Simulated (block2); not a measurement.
**[BH3]− (SMILES [BH3-]): a chain of runs**

Aim: the energy (doublet [BH3]−, IC-MRREPT2(7,6)/def2-SVP), then a single-point energy (quartet [BH3]−, IC-MRREPT2(7,6)/def2-SVP), then a single-point energy (doublet [BH3]−, IC-MRREPT2(7,6)/def2-SVP) of BH3. 

The results are computed with block2 0.5.4.

**1. The molecule**

The species is [BH3]− (4 atoms), meant as a doublet with charge -1. As SMILES, `[BH3-]`. The shape is that of a GFN2-xTB optimisation.

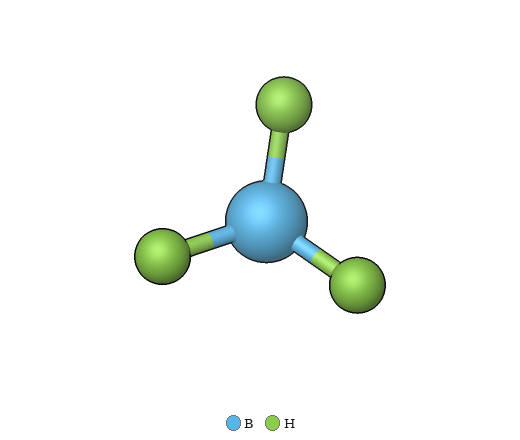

The structure, seen from a chosen angle (boron blue, hydrogen green).

**2. The energy at IC-MRREPT2(7,6)/def2-SVP (run 1)**

Contents of casscf_dmrg.py:

```python
import numpy as np
from pyscf import cc, gto, mcscf, scf
from pyblock2.icmr.icmrrept2_full import WickICMRREPT2

mol = gto.M(atom="""
B      0.150430    -0.037330    -0.233800
H      0.917080     0.452560     0.628490
H     -0.279230    -1.161080     0.118390
H     -0.788270     0.745860    -0.513080
""", basis="def2-svp", charge=-1, spin=1, verbose=4, max_memory=2000)
print("nao                      = %d" % (mol.nao))
mf = scf.ROHF(mol)
mf.conv_tol = 1e-10
mf.max_cycle = 200
mf.kernel()
if not mf.converged:
    mf = mf.newton().run(mf.mo_coeff, mf.mo_occ)
print("SCF energy               = %.10f" % (mf.e_tot))
# CCSD natural orbitals
occ_no, mo = mcscf.addons.make_natural_orbitals(cc.CCSD(mf.to_uhf(), frozen=1).run())
mf.mo_coeff = mo
mc = mcscf.CASSCF(mf, 6, 7)
mc.fcisolver.conv_tol = 1e-12
mc.fix_spin_(ss=0.75)
mc.max_cycle_macro = 50
mc.conv_tol = 1e-7
mc.canonicalization = True
mc.verbose = 4
mc.kernel(mf.mo_coeff)
print("CASSCF converged:", mc.converged)
print("E(CASSCF)                = %.10f" % (mc.e_tot))
dm1 = mc.fcisolver.make_rdm1(mc.ci, 6, mc.nelecas)
print("occupation numbers       =", np.round(np.linalg.eigvalsh(dm1)[::-1], 5).tolist())
post = WickICMRREPT2(mc).run()
print("second-order correction  = %.10f" % (post.e_tot - mc.e_tot))
print(f"E(final)                 = {post.e_tot:.10f}")
```

Command:

```bash
$ python casscf_dmrg.py
```

The program printed:

```text
[INPUT] verbose = 4
[... 61 lines left out ...]
SCF energy               = -26.3246427015
[... 26 lines left out ...]
UCCSD converged
[... 71 lines left out ...]
1-step CASSCF converged in  10 macro (126 JK  26 micro) steps
[... 4 lines left out ...]
CASSCF converged: True
[... 4 lines left out ...]
E(WickICMRREPT2- ijr) =    -0.00022804659538
```

Run time: 5.5 min. Hardware: 1 thread of Arm Neoverse V1, shared host.

Time ran out before the run finished.

**3. The quartet: a single-point energy at IC-MRREPT2(7,6)/def2-SVP (run 2)**

Contents of casscf_dmrg.py:

```python
import numpy as np
from pyscf import cc, gto, mcscf, scf
from pyblock2.icmr.icmrrept2_full import WickICMRREPT2

geom = """
B      0.150430    -0.037330    -0.233800
H      0.917080     0.452560     0.628490
H     -0.279230    -1.161080     0.118390
H     -0.788270     0.745860    -0.513080
"""
mol = gto.M(
    atom=geom,
    basis="def2-svp",
    charge=-1,
    spin=3,
    verbose=3,
)
print("basis functions = %d" % (mol.nao))
mf = scf.ROHF(mol)
mf.conv_tol = 1e-10
mf.max_cycle = 200
mf.kernel()
if not mf.converged:
    mf = mf.newton().run(mf.mo_coeff, mf.mo_occ)
print("E(SCF) = %.10f" % (mf.e_tot))
# CCSD natural orbitals
occ_no, mo = mcscf.addons.make_natural_orbitals(cc.CCSD(mf.to_uhf(), frozen=1).run())
mf.mo_coeff = mo
mc = mcscf.CASSCF(mf, 6, 7)
mc.fcisolver.conv_tol = 1e-12
mc.fix_spin_(ss=3.75)
mc.max_cycle_macro = 50
mc.conv_tol = 1e-7
mc.canonicalization = True
mc.verbose = 4
mc.kernel(mf.mo_coeff)
print("CASSCF converged:", mc.converged)
print(f"E(CASSCF) = {mc.e_tot:.10f}")
dm1 = mc.fcisolver.make_rdm1(mc.ci, 6, mc.nelecas)
print("natural occupations =", np.round(np.linalg.eigvalsh(dm1)[::-1], 5).tolist())
post = WickICMRREPT2(mc).run()
print("second-order correction = %.10f" % (post.e_tot - mc.e_tot))
print(f"total energy = {post.e_tot:.10f}")
```

Command:

```bash
$ python casscf_dmrg.py
```

The program printed:

```text
basis functions = 29
converged SCF energy = -25.9737403030046
E(SCF) = -25.9737403030
E(UCCSD) = -26.10569259585003  E_corr = -0.1319522928454684

[... 22 lines left out ...]
sorting_mo_energy = False
[... 61 lines left out ...]
1-step CASSCF converged in  22 macro (367 JK  83 micro) steps
[... 2 lines left out ...]
CASSCF energy = -26.0100695600177
[... 1 line left out ...]
CASSCF converged: True
[... 4 lines left out ...]
E(WickICMRREPT2- ijr) =    -0.00016966775449
```

Run time: 5.5 min. Hardware: 1 thread of Arm Neoverse V1, shared host.

Time ran out before the run finished.

**4. The distorted shape: the energy at IC-MRREPT2(7,6)/def2-SVP (run 3)**

Contents of dmrgscf.py:

```python
import numpy as np
from pyscf import cc, gto, mcscf, scf
from pyblock2.icmr.icmrrept2_full import WickICMRREPT2

geom = [
    ("B", (1.276853, -0.977144, 0.101331)),
    ("H", (2.043503, -0.487254, 0.963621)),
    ("H", (0.847193, -2.100894, 0.453521)),
    ("H", (-0.788270, 0.745860, -0.513080)),
]
mol = gto.M(
    atom=geom,
    basis="def2-svp",
    charge=-1,
    spin=1,
    verbose=3,
)
print("nao                            = %d" % (mol.nao))
mf = scf.ROHF(mol)
mf.conv_tol = 1e-10
mf.max_cycle = 200
mf.kernel()
if not mf.converged:
    mf = mf.newton().run(mf.mo_coeff, mf.mo_occ)
print(f"SCF energy                     = {mf.e_tot:.10f}")
# CCSD natural orbitals
occ_no, mo = mcscf.addons.make_natural_orbitals(cc.CCSD(mf.to_uhf(), frozen=1).run())
mf.mo_coeff = mo
mc = mcscf.CASSCF(mf, 6, 7)
mc.fcisolver.conv_tol = 1e-12
mc.fix_spin_(ss=0.75)
mc.max_cycle_macro = 50
mc.conv_tol = 1e-7
mc.canonicalization = True
mc.verbose = 4
mc.kernel(mf.mo_coeff)
print("CASSCF converged:", mc.converged)
print(f"E(CASSCF)                      = {mc.e_tot:.10f}")
dm1 = mc.fcisolver.make_rdm1(mc.ci, 6, mc.nelecas)
print("natural occupations            =", np.round(np.linalg.eigvalsh(dm1)[::-1], 5).tolist())
post = WickICMRREPT2(mc).run()
print(f"E(PT2 correction)              = {post.e_tot - mc.e_tot:.10f}")
print(f"E(final)                       = {post.e_tot:.10f}")
```

Command:

```bash
$ python dmrgscf.py
```

The program printed:

```text
nao                            = 29
converged SCF energy = -26.2114443462337
SCF energy                     = -26.2114443462
E(UCCSD) = -26.33880926755175  E_corr = -0.1273649213180474

[... 22 lines left out ...]
sorting_mo_energy = False
[... 33 lines left out ...]
1-step CASSCF converged in   8 macro ( 93 JK  21 micro) steps
[... 2 lines left out ...]
CASSCF energy = -26.2539507578993
[... 1 line left out ...]
CASSCF converged: True
[... 4 lines left out ...]
E(WickICMRREPT2- ijr) =    -0.00015679508533
```

Run time: 3.8 min. Hardware: 1 thread of Arm Neoverse V1, shared host.

Time ran out before the run finished.

**5. Summary of results**

```
                       quantity                value
run 1, IC-MRREPT2(7,6)/def2-SVP  no result (timeout)
                        quartet  no result (timeout)
                distorted shape  no result (timeout)
```

**Reading.** 3 of the 3 runs did not end normally.
